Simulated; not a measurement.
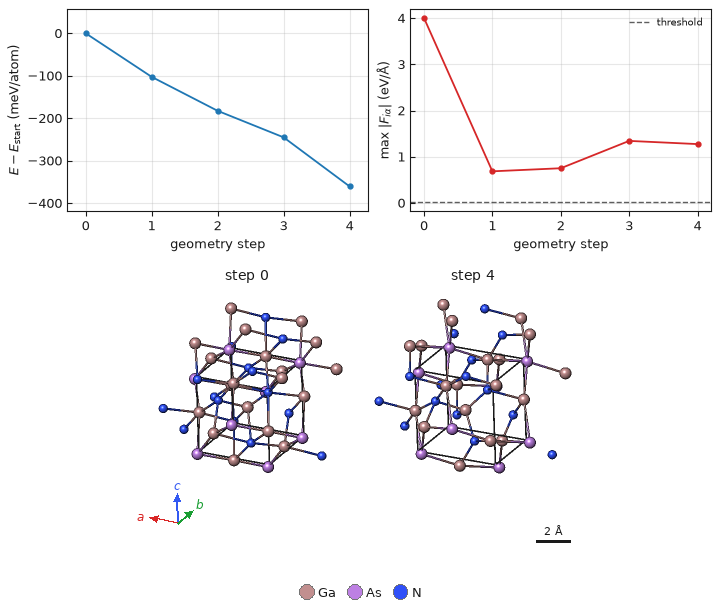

First and last geometry of a relaxation of a crystal of Ga4AsN3 (a generated structure, set up in P1) (coarse preliminary run), with the history of the run. A ball-and-stick model of the cell of the calculation, reduced to other axes, seen from a free direction. Lengths and directions refer to the drawn axes.

Theory: DFT PBE, scalar-relativistic, plane waves, PAW. Set-up: plane-wave cutoff 420 eV; k-point mesh 6 × 6 × 6; occupations gaussian; smearing width 0.2 eV; no spin polarisation; cell and atoms relaxed; force threshold 0.025 eV/Å; at most 60 steps.

Q: Did the run converge, and what did it change?

A: The run was cut off at its time limit before the relaxation converged, so the last structure is only a point on the way. After 4 geometry steps the energy has fallen by 361 meV per atom. Largest force component: 4 eV/Å at the start, 1.3 eV/Å at the end. The pressure goes from 3.39 to 3.09 GPa. The largest move relative to the cell is that of a Ga atom, 0.59 Å roughly along [1 0 1]. Largest moves by element: Ga 0.59 Å, N 0.35 Å, As 0.31 Å. The drawn cell changes as follows: a 4.635 → 5.096 Å (+9.9 %), b 4.670 → 4.175 Å (−10.6 %), c 4.754 → 5.185 Å (+9.1 %), α 88.4° → 90.4°, β 88.0° → 89.0°; the volume changes by +7.3 %. Among the contacts that change: Ga–N 2.486 → 3.317 Å, Ga–N 2.302 → 2.756 Å, As–Ga 2.273 → 2.671 Å, Ga–N 2.270 → 1.892 Å. Bond angles that change, for instance: Ga–As–Ga 163.8° → 122.9°, As–Ga–As 163.8° → 122.9°, Ga–N–Ga 171.7° → 136.1°. The space group stays P1 (No. 1). The run took 9.8 min on 1 thread of Intel(R) Xeon(R) Processor @ 2.50GHz (Skylake/Cascade Lake), with other jobs on the host, peak memory 0.68 GiB.
